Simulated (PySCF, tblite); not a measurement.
# C3H2F6O: changes of charge, part 2 of 3

tblite 0.8.0 and PySCF 2.14.0. Atoms count from 0. Earlier steps stand in the parts before.

### 8 Geometry optimisation with GFN2-xTB

This step treats C3H2F6O+ (doublet), labelled `[OH+]C(C(F)(F)F)C(F)(F)F` (the label fixes atoms and charge, not where charge and spin sit).

What the job is given:

```
{"job": {"kind": "relax", "xc": "GFN2-xTB", "basis": "xTB"}, "charge": 1, "multiplicity": 2}
O     -1.222600     0.248100     1.011400
C     -0.469000    -0.012400    -0.114500
C      0.233500     1.280200    -0.495900
F     -0.706800     2.170600    -0.926700
F      0.883000     1.830500     0.514800
F      1.050700     1.075600    -1.517100
C      0.536400    -1.141300     0.197000
F      1.134500    -1.581300    -0.892800
F     -0.139600    -2.175400     0.746000
F      1.464000    -0.792800     1.078300
H     -1.708500    -0.554900     1.267200
H     -1.047100    -0.359100    -0.974900
```

The log of the run:

```text
step      E/eV     max force
  0   -1068.76140    3.061
  1   -1069.00414    1.218
  2   -1069.06824    0.806
  3   -1069.10350    0.689
  4   -1069.13075    0.562
  5   -1069.15433    0.491
  6   -1069.18641    0.544
  7   -1069.21413    0.553
  8   -1069.23344    0.385
  9   -1069.24651    0.349
 10   -1069.26956    0.345
 11   -1069.29380    0.458
 12   -1069.31104    0.499
 13   -1069.31020    0.838
 14   -1069.32905    0.222
 15   -1069.33499    0.160
 16   -1069.34175    0.172
 17   -1069.34468    0.178
 18   -1069.34767    0.156
 19   -1069.34920    0.120
 20   -1069.35044    0.074
 21   -1069.35106    0.066
 22   -1069.35151    0.044
 23   -1069.35175    0.035
 24   -1069.35188    0.027
 25   -1069.35197    0.025
 26   -1069.35205    0.026
 27   -1069.35212    0.023
 28   -1069.35218    0.021
 29   -1069.35223    0.020
 30   -1069.35229    0.023
 31   -1069.35236    0.023
 32   -1069.35243    0.026
 33   -1069.35249    0.024
 34   -1069.35254    0.024
 35   -1069.35259    0.020
 36   -1069.35266    0.026
 37   -1069.35276    0.043
 38   -1069.35291    0.051
 39   -1069.35310    0.047
 40   -1069.35329    0.039
 41   -1069.35344    0.032
 42   -1069.35356    0.033
 43   -1069.35368    0.033
 44   -1069.35386    0.041
 45   -1069.35406    0.038
 46   -1069.35423    0.036
 47   -1069.35435    0.032
 48   -1069.35444    0.027
 49   -1069.35453    0.029
 50   -1069.35461    0.025
 51   -1069.35473    0.027
 52   -1069.35487    0.032
 53   -1069.35499    0.028
 54   -1069.35505    0.020
 55   -1069.35508    0.012
 56   -1069.35509    0.010
 57   -1069.35512    0.011
 58   -1069.35514    0.014
 59   -1069.35519    0.021
 60   -1069.35524    0.021
 61   -1069.35530    0.017
 62   -1069.35534    0.014
 63   -1069.35538    0.016
 64   -1069.35543    0.023
 65   -1069.35549    0.024
 66   -1069.35556    0.023
 67   -1069.35562    0.019
 68   -1069.35567    0.015
 69   -1069.35569    0.010
 70   -1069.35571    0.011
 71   -1069.35574    0.011
 72   -1069.35576    0.015
 73   -1069.35579    0.017
 74   -1069.35583    0.016
 75   -1069.35588    0.022
 76   -1069.35593    0.016
 77   -1069.35596    0.016
 78   -1069.35597    0.006
```

Along the way: (not every step is listed)

```tsv
step	energy from step 0 (eV)	largest force (eV/Å)
0	0.0000	3.0614
1	-0.2427	1.2185
2	-0.3068	0.8060
3	-0.3421	0.6886
4	-0.3693	0.5619
5	-0.3929	0.4911
6	-0.4250	0.5439
7	-0.4527	0.5527
8	-0.4720	0.3848
14	-0.5676	0.2216
20	-0.5890	0.0738
26	-0.5906	0.0263
32	-0.5910	0.0259
38	-0.5915	0.0505
44	-0.5925	0.0406
50	-0.5932	0.0247
56	-0.5937	0.0104
62	-0.5939	0.0144
68	-0.5943	0.0148
73	-0.5944	0.0170
74	-0.5944	0.0158
75	-0.5945	0.0220
76	-0.5945	0.0163
77	-0.5946	0.0157
78	-0.5946	0.0059
```

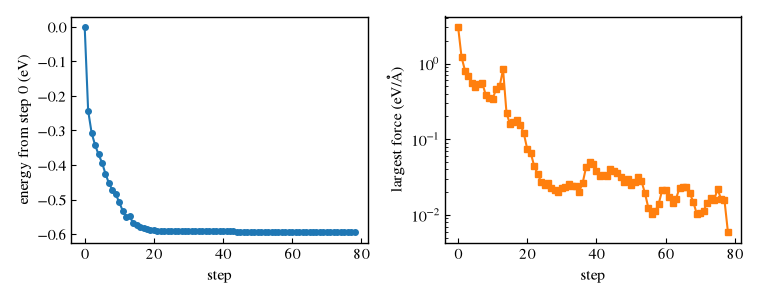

Energy and largest force along the relaxation.

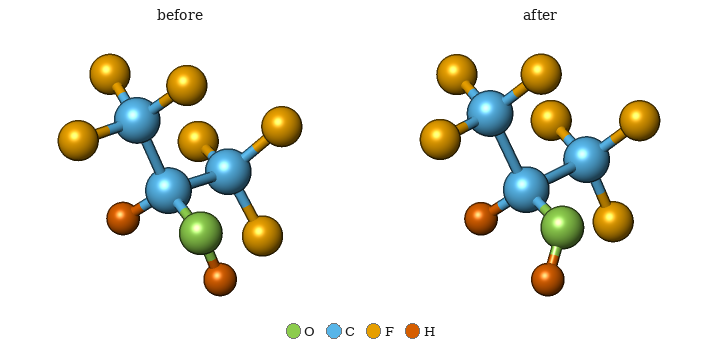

The geometry before (left) and after (right).

Close pairs (by a distance rule), those that changed most:

```tsv
bond	before (Å)	after (Å)	change (Å)
C1–C2	1.520	1.641	+0.121
C1–C6	1.543	1.642	+0.098
O0–C1	1.380	1.323	-0.057
C2–F3	1.365	1.316	-0.049
C6–F8	1.352	1.316	-0.036
C6–F9	1.326	1.302	-0.024
C2–F4	1.321	1.302	-0.019
C2–F5	1.324	1.308	-0.016
```

The final coordinates are the input of the step that follows.

### 9 Infrared spectrum with GFN2-xTB

What the job is given:

```
{"job": {"kind": "ir", "xc": "GFN2-xTB", "basis": "xTB"}, "charge": 1, "multiplicity": 2}
O     -1.160075     0.123954     1.098890
C     -0.523172    -0.102313    -0.038305
C      0.241273     1.269121    -0.515911
F     -0.746908     2.104098    -0.757222
F      1.015314     1.722006     0.427969
F      0.913018     1.032585    -1.613160
C      0.677562    -1.192688     0.215962
F      1.330249    -1.387597    -0.900745
F      0.032726    -2.285914     0.563019
F      1.471501    -0.795246     1.168146
H     -2.127083    -0.036539     1.141063
H     -1.115836    -0.463676    -0.896839
```

The log of the run:

```text
mode    cm-1     km/mol
  1      25.7      0.11
  2      69.7      5.86
  3     134.9      6.56
  4     197.6      0.21
  5     227.3      1.41
  6     256.2      7.56
  7     282.3      2.36
  8     297.8      6.56
  9     401.9    519.07
 10     408.0     18.06
 11     457.5     33.97
 12     475.6     14.16
 13     484.5    110.82
 14     531.2      6.08
 15     602.4     29.16
 16     651.7     43.55
 17     706.8    123.83
 18     737.4     10.24
 19     949.0    399.13
 20    1010.0     36.52
 21    1085.7      7.30
 22    1111.7    271.61
 23    1146.2     68.38
 24    1167.9    299.70
 25    1197.1      6.73
 26    1203.8    246.34
 27    1259.9    251.86
 28    1294.8     34.26
 29    2877.8      8.04
 30    3253.9    373.36
ZPE 146.582  H(298)-E 175.019  G(298)-E 53.021 kJ/mol  S 409.18 J/(mol K)
```

The strongest bands and the atoms that carry them (share of the mass-weighted mode):

```tsv
cm⁻¹	km/mol	atoms
402	519.1	H10 76 %
707	123.8	C1 37 %, C6 15 %, C2 15 %
949	399.1	C6 18 %, C2 18 %, F8 11 %, F3 11 %
1112	271.6	H10 71 %, H11 17 %
1168	299.7	C6 37 %, C2 35 %
1204	246.3	C6 31 %, C2 28 %
1260	251.9	O0 34 %, H11 30 %, C1 24 %
3254	373.4	H10 94 %
```

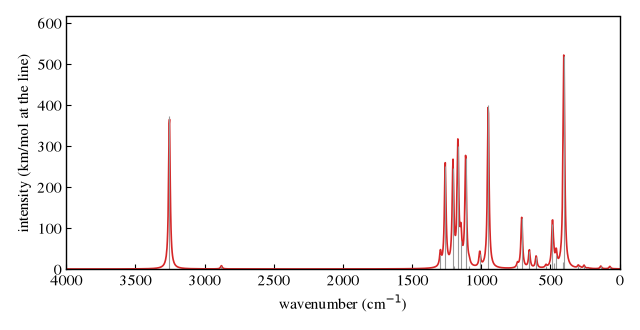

The infrared spectrum from these modes, unscaled. Lines are broadened to a width of 14 cm⁻¹ (Lorentzian).

### 10 Geometry optimisation at PBE0-D3(BJ)/def2-SVP

This step treats C₃H₂F₆O+ (doublet), labelled `[OH+]C(C(F)(F)F)C(F)(F)F` (the label fixes atoms and charge, not where charge and spin sit).

Settings changed since step 9:

```diff
@@ -1,2 +1,2 @@
-{"job": {"kind": "ir", "xc": "GFN2-xTB", "basis": "xTB"}, "charge": 1, "multiplicity": 2}
+{"job": {"xc": "PBE0", "basis": "def2-SVP", "d3": "d3bj", "grid": 1, "kind": "geom"}, "charge": 1, "multiplicity": 2}
 O     -1.160075     0.123954     1.098890
```

The log of the run:

```text
step   0  E = -788.04238482  max force = 0.019799
step   1  E = -788.04250328  max force = 0.012059
step   2  E = -788.04334156  max force = 0.004156
step   3  E = -788.04371050  max force = 0.002029
step   4  E = -788.04399675  max force = 0.002376
step   5  E = -788.04416662  max force = 0.002878
step   6  E = -788.04421274  max force = 0.001307
step   7  E = -788.04421759  max force = 0.000443
optimisation converged
```

Wall time 2.8 min (1 thread of Intel Xeon Platinum 8259CL at 2.50GHz, shared host); peak memory 0.69 GiB.

Step by step:

```tsv
step	energy from step 0 (eV)	largest force component (eV/Å)
0	0.0000	1.0181
1	-0.0032	0.6201
2	-0.0260	0.2137
3	-0.0361	0.1043
4	-0.0439	0.1222
5	-0.0485	0.1480
6	-0.0497	0.0672
7	-0.0499	0.0228
```

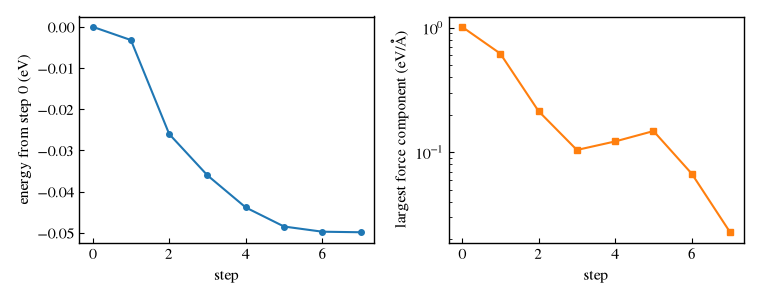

Energy and largest force along the relaxation.

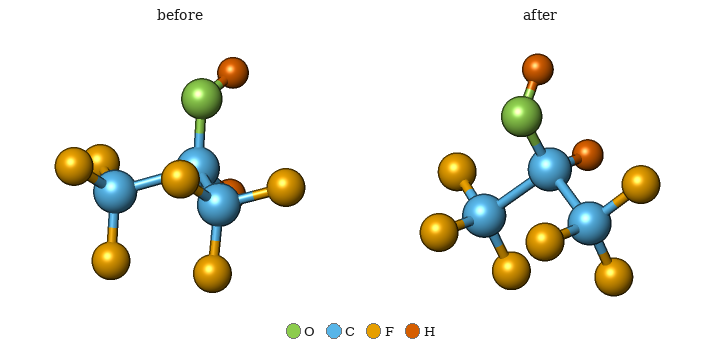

The geometry before (left) and after (right).

Distances of close pairs at the start and the end, largest changes first:

```tsv
bond	before (Å)	after (Å)	change (Å)
C1–C2	1.641	1.660	+0.019
C1–C6	1.642	1.659	+0.018
C6–F7	1.308	1.298	-0.010
C2–F5	1.308	1.298	-0.010
C2–F3	1.316	1.308	-0.009
C6–F8	1.316	1.308	-0.008
C6–F9	1.302	1.295	-0.007
C2–F4	1.302	1.296	-0.006
```

The next job starts from the end point, and lists it.

```tsv
at the end point	value
point group (found at 0.08 Å tolerance)	Cs
rotational constants (GHz, main isotopes)	2.111, 1.084, 0.958
⟨S²⟩	0.754
```

### 11 Harmonic vibrations (C3H2F6O+ (doublet), [OH+]C(C(F)(F)F)C(F)(F)F): PBE0-D3(BJ)/def2-SVP

What the job is given:

```
{"job": {"xc": "PBE0", "basis": "def2-SVP", "d3": "d3bj", "grid": 2, "kind": "hessian"}, "charge": 1, "multiplicity": 2}
O     -0.203989     0.348496     1.525456
C     -0.446804    -0.013200     0.277479
C      0.046237     1.217245    -0.722179
F     -0.764557     2.195313    -0.413029
F      1.281723     1.511862    -0.466876
F     -0.130516     0.828127    -1.948049
C      0.527565    -1.308561    -0.077603
F      0.368274    -1.597533    -1.332804
F      0.055526    -2.255426     0.691350
F      1.755254    -1.015719     0.213571
H     -0.989096     0.350550     2.110987
H     -1.490495    -0.272930     0.032893
```

The log of the run:

```text
coarse grid: 12104 points
cycle   1  E = -787.5781404724  dE =  2.443e+00  |g| = 9.848e-01  |ddm| = 2.673e+00
cycle   2  E = -787.0050409283  dE =  5.731e-01  |g| = 1.663e+00  |ddm| = 1.769e+00
cycle   3  E = -787.9307974050  dE = -9.258e-01  |g| = 1.258e-01  |ddm| = 1.138e+00
cycle   4  E = -787.9330228407  dE = -2.225e-03  |g| = 1.115e-01  |ddm| = 1.755e-01
cycle   5  E = -787.9374827150  dE = -4.460e-03  |g| = 1.502e-02  |ddm| = 8.234e-02
cycle   6  E = -787.9375750584  dE = -9.234e-05  |g| = 8.015e-03  |ddm| = 1.818e-02
cycle   7  E = -787.9376042714  dE = -2.921e-05  |g| = 3.360e-03  |ddm| = 7.960e-03
cycle   8  E = -787.9376120779  dE = -7.807e-06  |g| = 7.969e-04  |ddm| = 5.958e-03
final grid: 125200 points
cycle   9  E = -788.0442437671  dE = -3.460e-05  |g| = 6.535e-03  |ddm| = 1.739e-02
cycle  10  E = -788.0442106142  dE =  3.315e-05  |g| = 1.153e-02  |ddm| = 1.195e-02
cycle  11  E = -788.0442591170  dE = -4.850e-05  |g| = 9.276e-04  |ddm| = 7.984e-03
cycle  12  E = -788.0442594291  dE = -3.120e-07  |g| = 2.781e-04  |ddm| = 9.023e-04
cycle  13  E = -788.0442594591  dE = -2.999e-08  |g| = 8.748e-05  |ddm| = 2.233e-04
cycle  14  E = -788.0442594637  dE = -4.665e-09  |g| = 3.716e-05  |ddm| = 1.260e-04
cycle  15  E = -788.0442594645  dE = -7.408e-10  |g| = 1.991e-05  |ddm| = 5.750e-05
cycle  16  E = -788.0442594646  dE = -1.783e-10  |g| = 4.308e-06  |ddm| = 2.433e-05
cycle  17  E = -788.0442594646  dE = -2.274e-12  |g| = 1.237e-06  |ddm| = 5.529e-06
converged SCF energy = -788.0442594646

mode    cm-1
  1    -309.2
  2      29.7
  3      95.4
  4     178.4
  5     232.7
  6     253.0
  7     285.3
  8     294.1
  9     322.4
 10     439.6
 11     530.5
 12     557.7
 13     561.3
 14     597.4
 15     636.5
 16     718.6
 17     747.2
 18     808.0
 19     987.0
 20    1129.6
 21    1147.0
 22    1168.9
 23    1315.8
 24    1331.7
 25    1362.5
 26    1375.0
 27    1402.4
 28    1445.3
 29    3133.1
 30    3686.3
ZPE 161.983  H(298)-E 188.838  G(298)-E 69.967 kJ/mol  S 398.69 J/(mol K)
```

Run time: 19 min. Hardware: 1 thread of Intel Xeon Platinum 8259CL at 2.50GHz, shared host; peak memory 2.4 GiB.

Zero-point energy 161.98 kJ/mol (xTB gave 146.58). The log holds an imaginary mode, so this geometry is no minimum and the value is not that of one.

### 12 Optimising the geometry at PBE0-D3(BJ)/def2-SVP

This step treats C₃H₂F₆O+ (doublet), labelled `[OH+]C(C(F)(F)F)C(F)(F)F` (the label fixes atoms and charge, not where charge and spin sit).

What the job is given:

```
{"job": {"xc": "PBE0", "basis": "def2-SVP", "d3": "d3bj", "grid": 1, "kind": "geom"}, "charge": 1, "multiplicity": 2}
O     -0.205690     0.357074     1.523225
C     -0.453346     0.020623     0.268805
C      0.041385     1.202857    -0.709970
F     -0.764911     2.197007    -0.414662
F      1.281588     1.511114    -0.464813
F     -0.129791     0.826965    -1.947326
C      0.538176    -1.324158    -0.082068
F      0.367990    -1.598990    -1.332854
F      0.055218    -2.253119     0.692024
F      1.755900    -1.017188     0.212029
H     -0.962483     0.207458     2.147271
H     -1.486255    -0.295920     0.038667
```

The log of the run:

```text
step   0  E = -788.04431186  max force = 0.009152
step   1  E = -787.99736582  max force = 0.153969
step   2  E = -788.03509037  max force = 0.065066
step   3  E = -788.04258958  max force = 0.028016
step   4  E = -788.04418917  max force = 0.010873
step   5  E = -788.04448233  max force = 0.003153
step   6  E = -788.04458105  max force = 0.002556
step   7  E = -788.04469170  max force = 0.003306
step   8  E = -788.04487549  max force = 0.003971
step   9  E = -788.04515813  max force = 0.005820
step  10  E = -788.04544126  max force = 0.007571
step  11  E = -788.04555166  max force = 0.006376
step  12  E = -788.04507760  max force = 0.009256
step  13  E = -788.04560968  max force = 0.006522
step  14  E = -788.04576502  max force = 0.003557
step  15  E = -788.04581801  max force = 0.001392
step  16  E = -788.04586460  max force = 0.001398
step  17  E = -788.04592732  max force = 0.003841
step  18  E = -788.04600869  max force = 0.002171
step  19  E = -788.04606748  max force = 0.000650
step  20  E = -788.04608139  max force = 0.000706
step  21  E = -788.04610119  max force = 0.001169
step  22  E = -788.04611392  max force = 0.001287
step  23  E = -788.04611890  max force = 0.000708
step  24  E = -788.04612041  max force = 0.000199
optimisation converged
```

It took 8.8 min on 1 thread of Intel Xeon Platinum 8259CL at 2.50GHz, shared host; peak memory 0.86 GiB.

Step by step: (the energy doesn't fall at every step)

```tsv
step	energy from step 0 (eV)	largest force component (eV/Å)
0	0.0000	0.4706
1	1.2775	7.9174
2	0.2509	3.3458
3	0.0469	1.4406
4	0.0033	0.5591
5	-0.0046	0.1621
6	-0.0073	0.1314
7	-0.0103	0.1700
8	-0.0153	0.2042
9	-0.0230	0.2993
10	-0.0307	0.3893
11	-0.0337	0.3279
12	-0.0208	0.4760
13	-0.0353	0.3354
14	-0.0395	0.1829
15	-0.0410	0.0716
16	-0.0423	0.0719
17	-0.0440	0.1975
18	-0.0462	0.1116
19	-0.0478	0.0334
20	-0.0482	0.0363
21	-0.0487	0.0601
22	-0.0490	0.0662
23	-0.0492	0.0364
24	-0.0492	0.0102
```

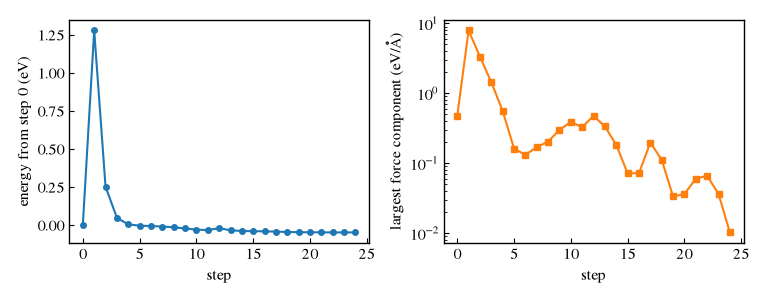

Energy and force, step by step.

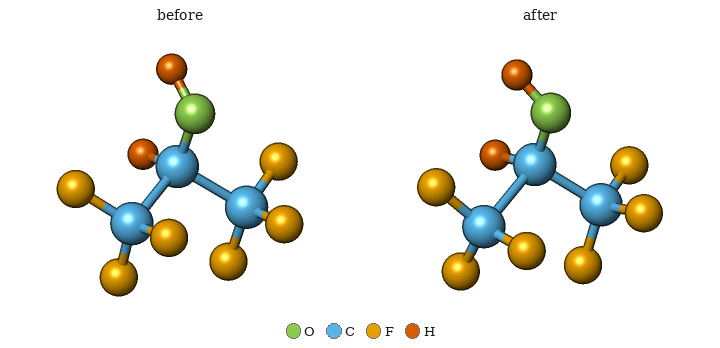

Before and after, at one scale.

Close pairs (by a distance rule), those that changed most:

```tsv
bond	before (Å)	after (Å)	change (Å)
C1–C6	1.707	1.859	+0.152
C1–C2	1.613	1.560	-0.053
O0–C1	1.322	1.307	-0.015
O0–H10	0.992	0.978	-0.014
C6–F8	1.302	1.291	-0.012
C6–F7	1.292	1.281	-0.011
C6–F9	1.290	1.280	-0.010
C2–F5	1.304	1.314	+0.009
```

The final coordinates are the input of the step that follows.

```tsv
at the end point	value
point group (found at 0.08 Å tolerance)	C1
rotational constants (GHz, main isotopes)	2.112, 1.051, 0.931
⟨S²⟩	0.754
```

(Continued in part 3 of 3.)
